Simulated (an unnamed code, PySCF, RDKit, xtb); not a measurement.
# Isomers of C3H7FOZn, a sample narrowed down

Which of a sample of isomers of C3H7FOZn is the most stable in the gas at 298.15 K, and what are its properties? The sample is small against all isomers, and the most stable one of this formula need not be in it. One structure proposed beforehand is put among the starts (marked given), to see whether the search confirms or beats it.

Plan: many cheap relaxations first (GFN2-xTB), then density-functional screening, relaxation at PBE0-D4/def2-SVP, vibrations (at GFN2-xTB) and a final energy. The numbers are computed, not measured.

1 further run of the same task is left out (it didn't finish).

## Step 1: Drawing up candidates

Isomers were drawn by moving bonds and hydrogen atoms under normal valences; this is a sample, not all of them. O–O, O–halogen and N–halogen bonds and N–N–N chains are not drawn. That gives 1 candidate.

```tsv
label	SMILES	spin
c763	CC(C)[O][Zn][F]	singlet
```

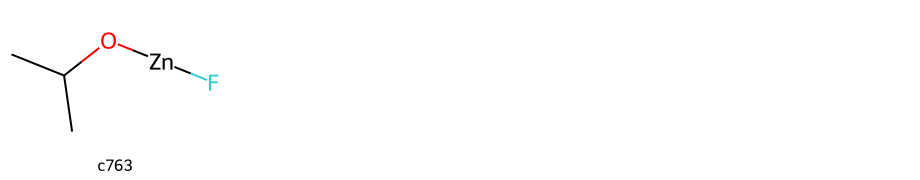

Structural formulas of the candidates.

Candidates are built by distance geometry, with a force field where one applies, in up to four conformers (letters a to d). 6 more come from a given structure, shaken or with two atoms exchanged.

## Step 2: Cheap relaxation of all starts

All 10 starts are relaxed the same way. One of them, c324 (given structure shaken), in full:

start.xyz reads:

```xyz
13
c324
C     -1.012340    -0.432677     0.462931
C     -0.169734    -0.653464    -0.237976
C      1.273601    -1.084380     0.366883
F     -1.212175     3.831999    -0.341544
O     -0.345948    -0.168222    -1.236503
Zn    -1.561369     1.931607    -1.100036
H     -0.559359    -0.561879     1.743537
H     -1.913656    -1.134863     0.287577
H     -2.189079     0.484225     0.699029
H      0.364240     1.238219     0.018075
H      0.893869    -1.931866    -0.675694
H      1.838446    -0.960213     1.070803
H      2.330555    -0.604815    -1.158615
```

Command:

```sh
$ xtb start.xyz --gfn 2 --opt
```

The program printed, cut to the lines that bear on the results:

```text
* xtb version 6.7.1
[...]
          :  # basis functions                  31          :
[...]
          :  # electrons                        34          :
[...]
          :  Hamiltonian                  GFN2-xTB          :
[...]
          :  net charge                          0          :
          :  unpaired electrons                  0          :
[...]
   *** convergence criteria satisfied after 27 iterations ***
[...]
   *** GEOMETRY OPTIMIZATION CONVERGED AFTER 79 ITERATIONS ***
[...]
   *** convergence criteria satisfied after 3 iterations ***
[...]
         ::                     SUMMARY                     ::
         :::::::::::::::::::::::::::::::::::::::::::::::::::::
         :: total energy             -19.403916128675 Eh    ::
         :: gradient norm              0.000805766093 Eh/a0 ::
         :: HOMO-LUMO gap              3.153519794638 eV    ::
         ::.................................................::
         :: SCC energy               -19.584220859898 Eh    ::
         :: -> isotropic ES            0.113328972413 Eh    ::
         :: -> anisotropic ES         -0.001406433036 Eh    ::
         :: -> anisotropic XC          0.006842838954 Eh    ::
         :: -> dispersion             -0.007102265599 Eh    ::
         :: repulsion energy           0.180304731223 Eh    ::
         :: add. restraining           0.000000000000 Eh    ::
         :: total charge               0.000000000000 e     ::
         :::::::::::::::::::::::::::::::::::::::::::::::::::::
[...]
        17        2.0000           -0.4020463             -10.9402 (HOMO)
        18                         -0.2861566              -7.7867 (LUMO)
[...]
     #   Z          covCN         q      C6AA      α(0)
     1   6          3.755    -0.147    23.402     6.898
     2   6          2.836     0.270    22.446     7.764
     3   6          3.754    -0.141    23.284     6.880
     4   9          0.675    -0.483    14.631     4.516
     5   8          1.532    -0.283    18.801     5.849
     6  30          2.271     0.272   121.927    21.570
     7   1          0.925     0.082     1.958     2.188
     8   1          0.925     0.065     2.137     2.286
     9   1          0.924     0.139     1.465     1.893
    10   1          0.896    -0.028     3.604     2.971
    11   1          0.925     0.096     1.818     2.109
    12   1          0.925     0.080     1.977     2.199
    13   1          0.925     0.077     2.013     2.219
[...]
     #   Z sym  total        # sym  WBO       # sym  WBO       # sym  WBO
 ---------------------------------------------------------------------------
     1   6      3.988 --     2      1.041     8      0.981     7      0.962
                             9      0.914
     2   6      3.888 --     5      1.718     1      1.041     3      1.024
     3   6      3.991 --     2      1.024    13      0.981    12      0.956
                            11      0.947
     4   9      0.888 --     6      0.751    10      0.103
     5   8      2.321 --     2      1.718     6      0.362
     6  30      1.998 --    10      0.848     4      0.751     5      0.362
     7   1      0.993 --     1      0.962
     8   1      0.996 --     1      0.981
     9   1      0.981 --     1      0.914
    10   1      0.998 --     6      0.848     4      0.103
    11   1      0.989 --     3      0.947
[...]
molecular dipole:
                 x           y           z       tot (Debye)
 q only:        0.686      -1.453       0.899
   full:        0.647      -1.790       1.011       5.479
molecular quadrupole (traceless):
[...]
          | TOTAL ENERGY              -19.403916128675 Eh   |
          | GRADIENT NORM               0.000805766093 Eh/α |
          | HOMO-LUMO GAP               3.153519794638 eV   |
           -------------------------------------------------
[...]
```

## Step 3: Distinct minima at GFN2-xTB

10 of the 10 relaxations converged; the search merged 5 into others by its test of bonds and energy. 5 distinct structures remain:

```tsv
label	start	SMILES after	spin	energy (kcal/mol)	note
c324	altered	[CH3][C]([CH3])[O][ZnH][F] ‡	singlet	0.0	
c763c	drawn	CC(C)[O][Zn][F]	singlet	24.4	
c763b	drawn	CC(C)[O][Zn][F]	singlet	27.5	
c778	altered	CC(C)[O][Zn][F]	triplet	71.3	
c421	altered	[CH3][C]([CH3])[F].[OH][Zn] ‡	triplet	101.6	fell apart
```

‡ marks the bonded skeleton alone, with all bonds drawn single: no Lewis structure was assigned that passes a check against the bond lengths.

GFN2-xTB has no spin polarisation, so it can't rank spin states and is rough for open shells.

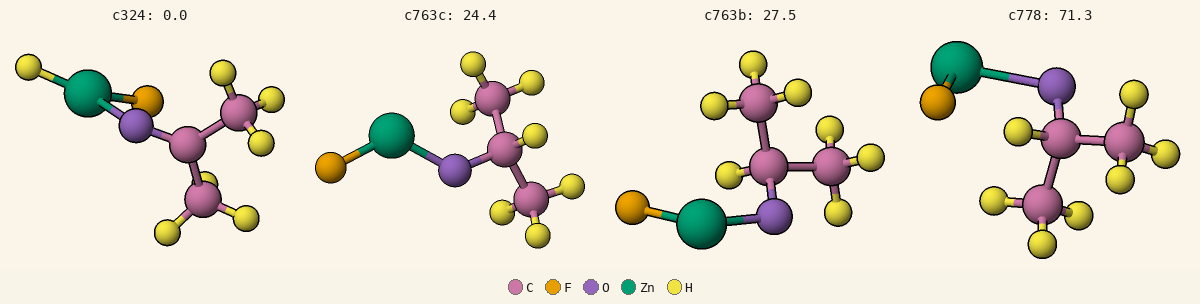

The 4 lowest minima that did not fall apart, with their GFN2-xTB energies in kcal/mol.

## Step 4: Second filter: single points

A choice of the minima (the low ones first, few conformers of a pattern, up to a cap) and the lowest that fell apart get a single point at r2SCAN-D4/def2-SVP on the tight-binding geometry, and one at HF/STO-3G for comparison. Some singlets are also tried as triplets at the same geometry (label ending in t). The first, c763b:

input.yaml reads:

```yaml
crystal:
  periodic: [false, false, false]
  atoms:
    - {symbol: C, position_ang: [1.035879, 1.869068, 1.733714]}
    - {symbol: C, position_ang: [1.292775, 0.463762, 1.196415]}
    - {symbol: C, position_ang: [0.603914, 0.253377, -0.157660]}
    - {symbol: F, position_ang: [2.698256, -0.221594, 3.907043]}
    - {symbol: O, position_ang: [2.655883, 0.246565, 0.957417]}
    - {symbol: Zn, position_ang: [3.518089, 0.343956, 2.493868]}
    - {symbol: H, position_ang: [1.589753, 1.994850, 2.672897]}
    - {symbol: H, position_ang: [1.382062, 2.611515, 1.017722]}
    - {symbol: H, position_ang: [-0.021548, 2.023379, 1.930428]}
    - {symbol: H, position_ang: [0.897177, -0.277345, 1.911993]}
    - {symbol: H, position_ang: [0.977814, 0.980506, -0.872327]}
    - {symbol: H, position_ang: [-0.469601, 0.368923, -0.041971]}
    - {symbol: H, position_ang: [0.824561, -0.743365, -0.526081]}
basis:
  gaussian:
    orbitals: def2-SVP
hamiltonian:
  xc: {name: r2SCAN}
  dispersion: d4
scf:
  lower_state_search: "off"
output: {orbitals: {seedname: orbitals}}
```

Command:

```sh
$ dft run input.yaml --threads 2 --pin off --max-ram 6090MiB --events-out events.jsonl --progress --plain --runs-dir runs
```

The program printed, cut to the lines that bear on the results:

```text
Warning: RAYON_NUM_THREADS=2 ignored (pool sized by the plan → 2); use --threads N
Functional definition: r2SCAN
  name "r2SCAN"
[...]
1529 factors; their error is unknown
[...]
mean field -56391.46280865 eV, -2072.3480347116 hartree, gradient 2.6e-6 eV, S^2 0.000000; 0 other end points of the search recorded, 0 dependent functions left out
reference -56391.46282657 eV, -2072.3480353701 hartree; 36, 36 occupied and 100, 100 virtual orbitals, 1529 factors
Total energy: -56391.53177032 eV, -2072.3505690061 hartree
Checks for a lower state left out: stability, starts, cluster_reference, orbital_swaps, neighbouring_geometries, increment
```

It took 4.5 s on 2 threads of Arm Neoverse V1, shared host; peak memory 0.18 GiB.

Relative energies in kcal/mol, each column from its lowest structure that stays in one piece:

```tsv
label	SMILES	spin	GFN2-xTB	HF/STO-3G	r2SCAN-D4/def2-SVP
c324	[CH3][C]([CH3])[O][ZnH][F] ‡	singlet	0.0	166.7	0.0
c763c	CC(C)[O][Zn][F]	singlet	24.4	43.5	7.8
c763b	CC(C)[O][Zn][F]	singlet	27.5	50.5	15.8
c778	CC(C)[O][Zn][F]	triplet	71.3	0.0	59.0
c421	[CH3][C]([CH3])[F].[OH][Zn] ‡	triplet	101.6	9.7	69.5
c324t	[CH3][C]([CH3])[O][ZnH][F] ‡	triplet	–	–	90.0
```

‡ marks the bonded skeleton alone, with all bonds drawn single: no Lewis structure was assigned that passes a check against the bond lengths.

## Step 5: Third filter: density-functional geometries

3 candidates are relaxed at PBE0-D4/def2-SVP (chosen among the lowest in one piece). The first, c763b:

input.yaml, as its differences from that of step 4:

```diff
@@ -19,7 +19,8 @@
     orbitals: def2-SVP
+relax:
+  f_tol: 0.006
 hamiltonian:
-  xc: {name: r2SCAN}
+  xc: {name: PBE0}
   dispersion: d4
 scf:
-  lower_state_search: "off"
-output: {orbitals: {seedname: orbitals}}
+  lower_state_search: off
```

Command:

```sh
$ dft run input.yaml --threads 2 --pin off --max-ram 6090MiB --events-out events.jsonl --progress --plain --runs-dir runs
```

The program printed, cut to the lines that bear on the results:

```text
Warning: RAYON_NUM_THREADS=2 ignored (pool sized by the plan → 2); use --threads N
[...]
Functional definition: PBE0
  name "PBE0"
[...]
1482 factors; integrals over basis functions are off by at most 3.0e-4 eV
[...]
mean field -56380.53587989 eV, -2071.9464774862 hartree, gradient 1.4e-6 eV, S^2 0.000000; 0 other end points of the search recorded, 0 dependent functions left out
[...]
reference -56380.53591879 eV, -2071.9464789156 hartree; 36, 36 occupied and 100, 100 virtual orbitals, 1482 factors
relax step   1: F+E_penalty+E_count = -56380.76350434 eV  Δ(F+E_penalty+E_count) = +0.000e0 eV  max|allowed force component| = 1.605e0 eV/Å  Δτ_max = 0.0000 Å  (18 SCF iters, accepted)
[...]
relax step  10: F+E_penalty+E_count = -56381.78349463 eV  Δ(F+E_penalty+E_count) = -1.306e-2 eV  max|allowed force component| = 3.316e-1 eV/Å  Δτ_max = 0.1905 Å  (20 SCF iters, accepted)
[...]
Atom 4 at     1.606838    -0.404280     2.106503 Å, force     0.002354     0.002877    -0.001109 eV/Å
Atom 5 at     3.304232     0.087843     2.239016 Å, force     0.000613    -0.000630     0.000618 eV/Å
Atom 6 at     0.269858     1.687756     3.003352 Å, force    -0.000035    -0.000593     0.000002 eV/Å
Atom 7 at     1.471433     2.313060     1.839394 Å, force     0.000399     0.000230     0.000112 eV/Å
Atom 8 at    -0.257327     2.321123     1.417883 Å, force    -0.000318     0.000243    -0.000193 eV/Å
Atom 9 at    -0.279596    -0.175440     1.442897 Å, force    -0.000323    -0.000442     0.000111 eV/Å
Atom 10 at     2.035863     0.925954    -0.242786 Å, force     0.000216    -0.000041    -0.000076 eV/Å
Atom 11 at     0.325816     0.888370    -0.733429 Å, force    -0.000276     0.000083    -0.000160 eV/Å
Atom 12 at     1.217437    -0.641483    -0.493608 Å, force    -0.000216     0.000128     0.000401 eV/Å
Dipole moment:    -0.366600     0.110083    -0.172457 e Å
Checks for a lower state left out: stability, starts, cluster_reference, orbital_swaps, neighbouring_geometries, increment
```

Run time: 2.8 min. Hardware: 2 threads of Arm Neoverse V1, shared host; peak memory 0.35 GiB.

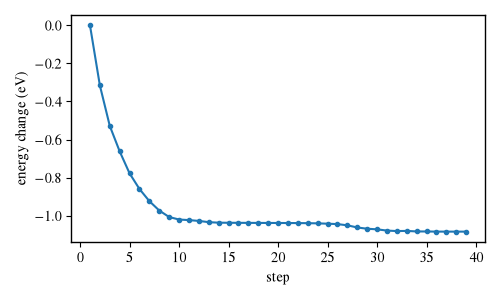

Energy along the run, all evaluated steps.

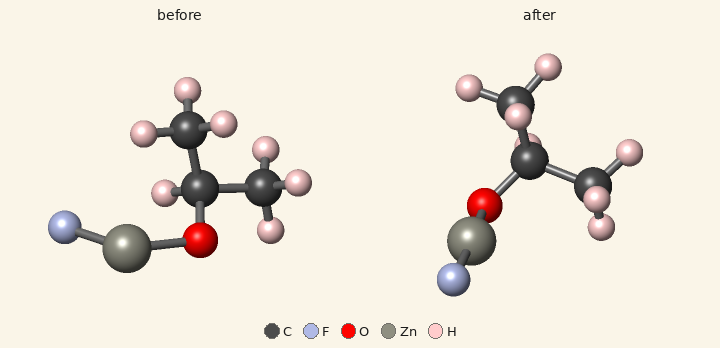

Before and after, at one scale.

After the run. Bond lengths: C1–C2 1.521 Å, C2–C3 1.521 Å, C2–O5 1.400 Å, F4–Zn6 1.736 Å, O5–Zn6 1.772 Å, C1–H7 1.100 Å, C1–H8 1.107 Å, C1–H9 1.101 Å, C2–H10 1.108 Å, C3–H11 1.107 Å, C3–H12 1.101 Å, C3–H13 1.100 Å. Some angles: C1–C2–C3 112.0°, C1–C2–O5 111.3°, C3–C2–O5 111.3°, C2–O5–Zn6 121.0°, F4–Zn6–O5 174.5°, C1–C2–H10 107.9°, C3–C2–H10 107.9°, O5–C2–H10 106.1°, C2–C1–H7 110.2°, C2–C1–H8 110.1°.

## Step 6: After refinement

```tsv
label	spin	r2SCAN-D4/def2-SVP (kcal/mol)	PBE0-D4/def2-SVP, relaxed (kcal/mol)	time	note
c763b	singlet	15.8	0.0	2.8 min	
c763c	singlet	7.8	0.0	2.1 min	same minimum as c763b
c324	singlet	0.0	2.5	1.7 min
```

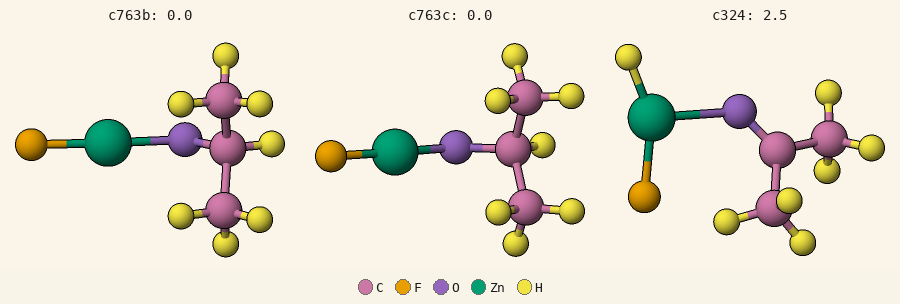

The relaxed structures, with energies at PBE0-D4/def2-SVP in kcal/mol.

## Step 7: Are they minima? Harmonic frequencies

The lowest few go on as finalists. In this search the thermal terms come from GFN2-xTB at its own nearest minimum. The first, c763b:

start.xyz reads:

```xyz
13
c763b
C      0.525936     1.745277     1.935159
C      0.693754     0.347937     1.358037
C      1.080903     0.381323    -0.112605
F      4.989867     0.436157     2.463644
O      1.606838    -0.404280     2.106503
Zn     3.304232     0.087843     2.239016
H      0.269858     1.687756     3.003352
H      1.471433     2.313060     1.839394
H     -0.257327     2.321123     1.417883
H     -0.279596    -0.175440     1.442897
H      2.035863     0.925954    -0.242786
H      0.325816     0.888370    -0.733429
H      1.217437    -0.641483    -0.493608
```

Command:

```sh
$ xtb start.xyz --gfn 2 --ohess tight
```

The program printed, cut to the lines that bear on the results:

```text
* xtb version 6.7.1
[...]
          :  # basis functions                  31          :
[...]
          :  # electrons                        34          :
[...]
          :  Hamiltonian                  GFN2-xTB          :
[...]
          :  net charge                          0          :
          :  unpaired electrons                  0          :
[...]
   *** convergence criteria satisfied after 11 iterations ***
[...]
   *** GEOMETRY OPTIMIZATION CONVERGED AFTER 19 ITERATIONS ***
[...]
   *** convergence criteria satisfied after 3 iterations ***
[...]
         ::                     SUMMARY                     ::
         :::::::::::::::::::::::::::::::::::::::::::::::::::::
         :: total energy             -19.369512293794 Eh    ::
         :: gradient norm              0.000301843011 Eh/a0 ::
         :: HOMO-LUMO gap              3.159707165191 eV    ::
         ::.................................................::
         :: SCC energy               -19.529039815154 Eh    ::
         :: -> isotropic ES            0.104483436241 Eh    ::
         :: -> anisotropic ES          0.002993263010 Eh    ::
         :: -> anisotropic XC          0.002852553789 Eh    ::
         :: -> dispersion             -0.007087248792 Eh    ::
         :: repulsion energy           0.159527521359 Eh    ::
         :: add. restraining           0.000000000000 Eh    ::
         :: total charge              -0.000000000000 e     ::
         :::::::::::::::::::::::::::::::::::::::::::::::::::::
[...]
        17        2.0000           -0.4347921             -11.8313 (HOMO)
        18                         -0.3186737              -8.6716 (LUMO)
[...]
molecular dipole:
                 x           y           z       tot (Debye)
 q only:       -1.454       0.913      -1.002
   full:       -1.384       1.224      -1.191       5.588
molecular quadrupole (traceless):
[...]
          | TOTAL ENERGY              -19.369512293846 Eh   |
          | TOTAL ENTHALPY            -19.263659689732 Eh   |
          | TOTAL FREE ENERGY         -19.307577443910 Eh   |
          | GRADIENT NORM               0.000302372585 Eh/α |
[...]
```

## Step 8: Thermal terms of the finalists

As xtb prints them, at 298.15 K, with its own treatment of low modes:

```tsv
label	SMILES	spin	lowest mode (cm⁻¹)	zero-point (kcal/mol)	G − E (kcal/mol)
c763b	CC(C)[O][Zn][F]	singlet	48	60.4	38.9
c324	[CH3][C]([CH3])[O][ZnH][F] ‡	singlet	31	56.6	34.4
```

‡ marks the bonded skeleton alone, with all bonds drawn single: no Lewis structure was assigned that passes a check against the bond lengths.

## Step 9: Energies at the top level

Each finalist gets a single point at CCSD(T)/def2-SVP + MP2/def2-TZVPP - MP2/def2-SVP.

c763b, CCSD(T)/def2-SVP:

input.yaml reads:

```yaml
crystal:
  periodic: [false, false, false]
  atoms:
    - {symbol: C, position_ang: [0.525936, 1.745277, 1.935159]}
    - {symbol: C, position_ang: [0.693754, 0.347937, 1.358037]}
    - {symbol: C, position_ang: [1.080903, 0.381323, -0.112605]}
    - {symbol: F, position_ang: [4.989867, 0.436157, 2.463644]}
    - {symbol: O, position_ang: [1.606838, -0.404280, 2.106503]}
    - {symbol: Zn, position_ang: [3.304232, 0.087843, 2.239016]}
    - {symbol: H, position_ang: [0.269858, 1.687756, 3.003352]}
    - {symbol: H, position_ang: [1.471433, 2.313060, 1.839394]}
    - {symbol: H, position_ang: [-0.257327, 2.321123, 1.417883]}
    - {symbol: H, position_ang: [-0.279596, -0.175440, 1.442897]}
    - {symbol: H, position_ang: [2.035863, 0.925954, -0.242786]}
    - {symbol: H, position_ang: [0.325816, 0.888370, -0.733429]}
    - {symbol: H, position_ang: [1.217437, -0.641483, -0.493608]}
basis:
  gaussian:
    orbitals: def2-SVP
correlation:
  method: ccsd_t
  frozen_orbitals: {O: 1, C: 1, F: 1, Zn: 5, H: 0}
```

Command:

```sh
$ dft run input.yaml --threads 2 --pin off --max-ram 6090MiB --events-out events.jsonl --progress --plain --runs-dir runs
```

The program printed, cut to the lines that bear on the results:

```text
Warning: RAYON_NUM_THREADS=2 ignored (pool sized by the plan → 2); use --threads N
Functional definition: HF
  name "HF"
[...]
1358 factors; integrals over basis functions are off by at most 1.2e-3 eV
[...]
mean field -56309.92817348 eV, -2069.3516921352 hartree, gradient 2.6e-6 eV, S^2 0.000000; 0 other end points of the search recorded, 0 dependent functions left out
10 core orbitals not correlated: weight in the atoms' cores, before any rotation towards them, 1.000 or more for the frozen orbitals, at most 0.000 for the correlated occupied ones
reference -56309.92817348 eV, -2069.3516921352 hartree; 26, 26 occupied and 100, 100 virtual orbitals, 1358 factors
second order -31.94821724 eV of doubles, -0.00000000 eV of singles
cycle   1  -31.38991194 eV  change    5.6e-1 eV  update   1.5e-1
[...]
cycle  10  -32.44341503 eV  change   -4.9e-5 eV  update   2.6e-5
perturbative correction -0.85235181 eV, -0.0313233511 hartree
Total energy: -56343.22394032 eV, -2070.5752889978 hartree
```

Run time: 80 s. Hardware: 2 threads of Arm Neoverse V1, shared host; peak memory 1.2 GiB.

## Step 10: c763b at MP2/def2-TZVPP

input.yaml reads:

```yaml
crystal:
  periodic: [false, false, false]
  atoms:
    - symbol: C
      position_ang: [0.525936, 1.745277, 1.935159]
    - symbol: C
      position_ang: [0.693754, 0.347937, 1.358037]
    - symbol: C
      position_ang: [1.080903, 0.381323, -0.112605]
    - symbol: F
      position_ang: [4.989867, 0.436157, 2.463644]
    - symbol: O
      position_ang: [1.606838, -0.404280, 2.106503]
    - symbol: Zn
      position_ang: [3.304232, 0.087843, 2.239016]
    - symbol: H
      position_ang: [0.269858, 1.687756, 3.003352]
    - symbol: H
      position_ang: [1.471433, 2.313060, 1.839394]
    - symbol: H
      position_ang: [-0.257327, 2.321123, 1.417883]
    - symbol: H
      position_ang: [-0.279596, -0.175440, 1.442897]
    - symbol: H
      position_ang: [2.035863, 0.925954, -0.242786]
    - symbol: H
      position_ang: [0.325816, 0.888370, -0.733429]
    - symbol: H
      position_ang: [1.217437, -0.641483, -0.493608]
basis:
  gaussian:
    orbitals: def2-TZVPP
correlation:
  method: mp2
  frozen_orbitals: {O: 1, C: 1, F: 1, Zn: 5, H: 0}
```

Command:

```sh
$ dft run input.yaml --threads 2 --pin off --max-ram 6090MiB --events-out events.jsonl --progress --plain --runs-dir runs
```

The program printed:

```text
Warning: RAYON_NUM_THREADS=2 ignored (pool sized by the plan → 2); use --threads N
[... 2 set-up lines as earlier in the session ...]
  exchange = exact_x
  correlation = 0
1970 factors; integrals over basis functions are off by at most 1.1e-3 eV
mean field evaluation 1: about -56319.8516 eV, gradient 5.3e1 eV
mean field evaluation 2: about -56320.2441 eV, gradient 5.3e1 eV
mean field evaluation 4: about -56325.9937 eV, gradient 7.1e0 eV
mean field evaluation 8: about -56326.1010 eV, gradient 9.4e-1 eV
mean field evaluation 16: about -56326.1025 eV, gradient 2.3e-6 eV
mean field -56326.10246748 eV, -2069.9460864764 hartree, gradient 2.3e-6 eV, S^2 0.000000; 0 other end points of the search recorded, 0 dependent functions left out
10 core orbitals not correlated: weight in the atoms' cores, before any rotation towards them, 1.000 or more for the frozen orbitals, at most 0.000 for the correlated occupied ones
reference -56326.10246748 eV, -2069.9460864764 hartree; 26, 26 occupied and 281, 281 virtual orbitals, 1970 factors
second order -50.39178579 eV of doubles, -0.00000000 eV of singles
Total energy: -56376.49425327 eV, -2071.7979504475 hartree
```

Run time: 17 s. Hardware: 2 threads of Arm Neoverse V1, shared host; peak memory 1.1 GiB.

[end of part 1 of 2]
